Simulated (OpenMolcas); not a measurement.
# H2O (charge +1): single-point calculation

The run: single-point calculation of H2O, charge +1, multiplicity 2. Method and program: HF/3-21G, UHF (OpenMolcas 26.06).

The geometry is that of the parent species in another charge or spin state. The geometry comes from this level: PBE0-D4/def2-TZVP.

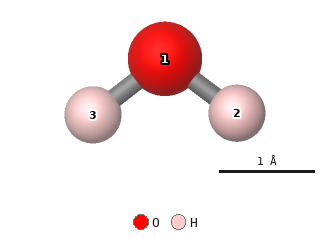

**Figure 1.** The structure (ball-and-stick view, seen at a tilt; atoms are numbered from 1 in the order of the input). Bond lengths as drawn: H–O 0.96 Å.

## Input file
```
&GATEWAY
BasLib=$CurrDir
Coord=mol.xyz
Basis=3-21G
Group=NoSym
&SEWARD
&SCF
UHF
Charge=1
Spin=2
Scramble=0.25
PrOrbitals=1 1
```

## File mol.xyz
```
3

O     -0.302700     0.200200    -0.140600
H      0.466500     0.548400     0.315300
H     -0.163800    -0.748600    -0.174700
```

Hardware: 1 thread of Arm Neoverse V1, 24 GiB of memory available, shared host.

Run as:
```bash
export MOLCAS_MEM=1860
pymolcas step1.input > step1.log
```

## The program's output
```
--- Start Module: gateway ---

                                              &GATEWAY

                       available to each process: 1.9 GB of memory, 1 thread

 Basis Set     1 Label: O.3-21G
 Basis set is read from library:.
 basistype.tbl is not found

 Basis Set     2 Label: H.3-21G
 Basis set is read from library:.
 basistype.tbl is not found

++    Symmetry information:
      ---------------------

                    Character Table for C1

                             E
                    a        1  x, y, xy, Rz, z, xz, Ry, yz, Rx, I
--

++    Basis set information:
      ----------------------

      Basis set label: O.3-21G.........

      Electronic valence basis set:
      ------------------
      Associated Effective Charge   8.000000 au
      Associated Actual Charge      8.000000 au
      Nuclear Model: Point charge

      Shell  nPrim  nBasis  Cartesian Spherical Contaminant
         s       6       3        X
         p       3       2        X

      Basis set label: H.3-21G.........

      Electronic valence basis set:
      ------------------
      Associated Effective Charge   1.000000 au
      Associated Actual Charge      1.000000 au
      Nuclear Model: Point charge

      Shell  nPrim  nBasis  Cartesian Spherical Contaminant
         s       3       2        X
--

++    Molecular structure info:
      -------------------------

                    ************************************************
                    **** Cartesian Coordinates / bohr, angstrom ****
                    ************************************************

     Center  Label                x              y              z                     x              y              z
        1      O1              -0.572020       0.378323      -0.265695             -0.302700       0.200200      -0.140600
        2      H2               0.881557       1.036326       0.595831              0.466500       0.548400       0.315300
        3      H3              -0.309537      -1.414649      -0.330135             -0.163800      -0.748600      -0.174700

                    ***************************************
                    *    InterNuclear Distances / bohr    *
                    ***************************************

               1 O1            2 H2            3 H3
    1 O1       0.000000
    2 H2       1.813307        0.000000
    3 H3       1.813229        2.878089        0.000000

                    *******************************************
                    *    InterNuclear Distances / angstrom    *
                    *******************************************

               1 O1            2 H2            3 H3
    1 O1       0.000000
    2 H2       0.959561        0.000000
    3 H3       0.959519        1.523019        0.000000

                    **************************************
                    *    Valence Bond Angles / degree    *
                    **************************************
                          Atom centers                 Phi
                      2 H2       1 O1       3 H3       105.05
                      1 O1       2 H2       3 H3        37.47
                      1 O1       3 H3       2 H2        37.48
--

            Nuclear Potential Energy              9.17130075 au

--- Stop Module: gateway /rc=_RC_ALL_IS_WELL_ ---

--- Start Module: seward ---

                                              &SEWARD

                       available to each process: 1.9 GB of memory, 1 thread

               SEWARD will generate:
                  Multipole Moment integrals up to order  2
                  Kinetic Energy integrals
                  Nuclear Attraction integrals (point charge)
                  One-Electron Hamiltonian integrals
                  Velocity integrals
                  Orbital angular momentum around ( -0.4760   0.3148  -0.2211 )
                  Velocity quadrupole around ( -0.4760   0.3148  -0.2211 )
                  Two-Electron Repulsion integrals

                   Integrals are discarded if absolute value <: 1.00E-14
                   Integral cutoff threshold is set to       <: 1.00E-16

            Nuclear Potential Energy              9.17130075 au

      Basis set specifications :
      Symmetry species         a
      Basis functions           13

--- Stop Module: seward /rc=_RC_ALL_IS_WELL_ ---

--- Start Module: scf ---

                                                &SCF

                       available to each process: 1.9 GB of memory, 1 thread

++    Input section:
      --------------

      Header of the integral files:

      Cartesian coordinates in angstrom:
      -----------------------------------------------------
      No.  Label        X            Y            Z
      -----------------------------------------------------
       1   O1        -0.30270000   0.20020000  -0.14060000
       2   H2         0.46650000   0.54840000   0.31530000
       3   H3        -0.16380000  -0.74860000  -0.17470000
      -----------------------------------------------------
      Nuclear repulsion energy =    9.17130075
--

++    Orbital specifications:
      -----------------------

      Symmetry species               1
                                     a
      Frozen orbitals                0
      Start temperature = 0.500
      End temperature   = 0.010
      Temperature Factor= 0.460
      Deleted orbitals               0
      Total number of orbitals      13
      Number of basis functions     13
--

      Molecular charge                           1.000

++    Optimization specifications:
      ----------------------------

      SCF Algorithm: Conventional USCF
      D(i)-D(i-1) density differences are used
      Number of density matrices in core                 5
      Maximum number of NDDO SCF iterations            400
      Maximum number of HF SCF iterations              400
      Threshold for SCF energy change             1.00E-09
      Threshold for density matrix                1.00E-04
      Threshold for Fock matrix                   1.50E-04
      Threshold for linear dependence             1.00E-09
      Threshold at which DIIS is turned on        1.50E-01
      Maximum depth in the DIIS procedure                5
      Maximum depth in the BFGS Hessian update          30
      Threshold at which QNR/C2DIIS is turned on  7.50E-02
      Threshold for Norm(delta) (QNR/C2DIIS)      1.00E-03
      All orbitals punched on: UHFORB
--

      Input vectors read from INPORB
      Orbital file label: *Guess orbitals
      Start orbitals are scrambled in order to introduce symmetry breaking

++ Convergence information
                               UHF SCF        iterations: Energy and convergence statistics

Iter     Tot. SCF        One-elec.       Two-elec.     Energy      Max Dij or  Max Fij      DNorm      TNorm      AccCon     Time
         Energy          Energy          Energy        Change      Delta Norm                                                in Sec.
   1   -72.922647452  -112.555415852    30.461467647   0.00E+00    2.32E-01*   4.72E+00*    4.01E+00   2.59E+01   None         0.
   2   -74.087623316  -117.364626098    34.105702030  -1.16E+00*   2.24E-01*   3.45E-01*    2.64E+00   2.74E+01   EDIIS        0.
   3   -74.922251968  -116.883152594    32.789599873  -8.35E-01*   7.84E-02*   5.59E-02*    2.08E+00   2.69E+01   EDIIS        0.
   4   -75.133504633  -117.368279885    33.063474500  -2.11E-01*   5.08E-02*   7.07E-02*    6.55E-01   2.70E+01   EDIIS        0.
   5   -75.194073550  -117.290814150    32.925439847  -6.06E-02*   3.62E-02*   1.94E-02*    2.14E-01   2.70E+01   EDIIS        0.
   6   -75.196185181  -117.354315825    32.986829892  -2.11E-03*   3.37E-02*   1.21E-02*    9.43E-02   2.70E+01   EDIIS        0.

       Fermi aufbau procedure completed!
      nOcc(alpha)=    5
      nOcc(beta) =    4

   7   -75.197011918  -117.332195599    32.963882928  -8.27E-04*   2.49E-02*   3.07E-02*    5.16E-02   2.70E+01   c2DIIS       0.
   8   -75.198055146  -117.357950101    32.988594203  -1.04E-03*   2.39E-02*   8.29E-03*    3.23E-02   2.70E+01   QNRc2DIIS    0.
   9   -75.198260675  -117.332476081    32.962914654  -2.06E-04*   1.33E-01*   7.44E-03*    2.30E-02   2.70E+01   QNRc2DIIS    0.
  10   -75.198899347  -117.310231103    32.940031003  -6.39E-04*   5.73E-02*   5.53E-03*    1.23E-01   2.70E+01   QNRc2DIIS    0.
  11   -75.199034802  -117.323971618    32.953636064  -1.35E-04*   2.49E-02*   3.93E-03*    5.21E-02   2.70E+01   QNRc2DIIS    0.
  12   -75.199082732  -117.338759665    32.968376181  -4.79E-05*   8.28E-04    1.66E-04*    2.75E-02   2.70E+01   QNRc2DIIS    0.
  13   -75.199082931  -117.339006195    32.968622512  -1.99E-07*   8.39E-04    1.22E-04     9.03E-04   2.70E+01   QNRc2DIIS    0.
  14   -75.199083031  -117.338975266    32.968591482  -1.00E-07*   3.28E-04    4.48E-05     9.16E-04   2.70E+01   QNRc2DIIS    0.
  15   -75.199083041  -117.338919198    32.968535405  -9.89E-09*   3.59E-05    6.16E-06     2.92E-04   2.70E+01   QNRc2DIIS    0.
  16   -75.199083041  -117.338938108    32.968554314  -3.75E-10    2.60E-05    2.49E-06     3.89E-05   2.70E+01   QNRc2DIIS    0.

       Convergence after  16 Iterations
--

 *****************************************************************************************************************************
 *                                             SCF/KS-DFT Program, Final results                                             *
 *                                                       Final Results                                                       *
 *****************************************************************************************************************************

::    Total SCF energy                                -75.1990830414
      One-electron energy                            -117.3389381080
      Two-electron energy                              32.9685543143
      Nuclear repulsion energy                          9.1713007523
      Kinetic energy (interpolated)                    74.9824879911
      Virial theorem                                    1.0028886085
      Total spin, S(S+1)                                0.7547259272
      Total spin, S                                     0.5023601784
      Max non-diagonal density matrix element           0.0000160455
      Max non-diagonal Fock matrix element              0.0000045351

      All orbitals with orbital energies smaller than  E(LUMO)+0.5 are printed

++    Molecular orbitals:
      -------------------

      Title: UHF orbitals (alpha)

      Molecular orbitals for symmetry species 1: a

          Orbital            1         2         3         4         5         6         7
          Energy          -21.0519   -1.9219   -1.2214   -1.1303   -1.0898   -0.1113   -0.0184
          Occ. No.          1.0000    1.0000    1.0000    1.0000    1.0000    0.0000    0.0000

--

      All orbitals with orbital energies smaller than  E(LUMO)+0.5 are printed

++    Molecular orbitals:
      -------------------

      Title: UHF orbitals (beta)

      Molecular orbitals for symmetry species 1: a

          Orbital            1         2         3         4         5         6         7
          Energy          -21.0100   -1.7648   -1.1808   -1.0310   -0.3062   -0.0942   -0.0061
          Occ. No.          1.0000    1.0000    1.0000    1.0000    0.0000    0.0000    0.0000

--

++    Molecular charges:
      ------------------

      Mulliken charges per centre and basis function type
      ---------------------------------------------------

                            O1                      H2                      H3
                     alpha        beta       alpha        beta       alpha        beta
      1s           1.9844      1.9467      0.1958      0.2473      0.1959      0.2473
      2px          0.8838      0.6415      0.0000      0.0000      0.0000      0.0000
      2pz          0.9578      0.1846      0.0000      0.0000      0.0000      0.0000
      2py          0.7823      0.7325      0.0000      0.0000      0.0000      0.0000
      Total        4.6083      3.5053      0.1958      0.2473      0.1959      0.2473
      Total              8.1136                  0.4432                  0.4432

      Charge           -0.1136                  0.5568                  0.5568

      Total electronic charge=    9.000000

      Total            charge=    1.000000
--

++    Molecular orbitals:
      -------------------

      Title: Natural orbitals

      Molecular orbitals for symmetry species 1: a

          Orbital            1         2         3         4         5         6         7         8         9        10
          Energy          -20.9991   -1.1256   -1.2004   -1.8085   -0.7029    0.2827    0.2120    1.4141    2.4680    0.5459
          Occ. No.          2.0000    1.9999    1.9989    1.9988    1.0000    0.0012    0.0011    0.0001    0.0000    0.0000

          Orbital           11        12        13
          Energy            0.6240    1.2788    1.4404
          Occ. No.          0.0000    0.0000    0.0000

--

++    Molecular properties:
      ---------------------

      Charge (e):
                      =    1.0000
      Dipole Moment (debye):
      Origin of the operator (angstrom)=   -0.2519    0.1666   -0.1170
                   X=  2.3311E+00               Y= -1.5417E+00               Z=  1.0828E+00           Total=  2.9972E+00
      Center of Charge (angstrom)
                     X=    0.23343350               Y=   -0.15438677               Z=    0.10842671
      Quadrupole Moment (debye*angstrom):
      Origin of the operator (angstrom)=   -0.2519    0.1666   -0.1170
                  XX= -3.9052E+00              XY=  6.5379E-01              XZ=  5.2460E-01              YY= -2.6923E+00
                  YZ=  5.8867E-01              ZZ= -4.3851E+00
      In traceless form (debye*angstrom)
                  XX= -3.6648E-01              XY=  9.8068E-01              XZ=  7.8689E-01              YY=  1.4528E+00
                  YZ=  8.8301E-01              ZZ= -1.0863E+00
--

--- Stop Module: scf /rc=_RC_ALL_IS_WELL_ ---

.##################.
.# Happy landing! #.
.##################.

    Timing: Wall=1.59 User=1.17 System=0.41
```

## Results in brief

```tsv
quantity	value
outcome	converged
total energy	−75.199083 hartree
basis functions	13
⟨S²⟩	0.755
wall time	1.8 s
peak memory	0.37 GiB
```
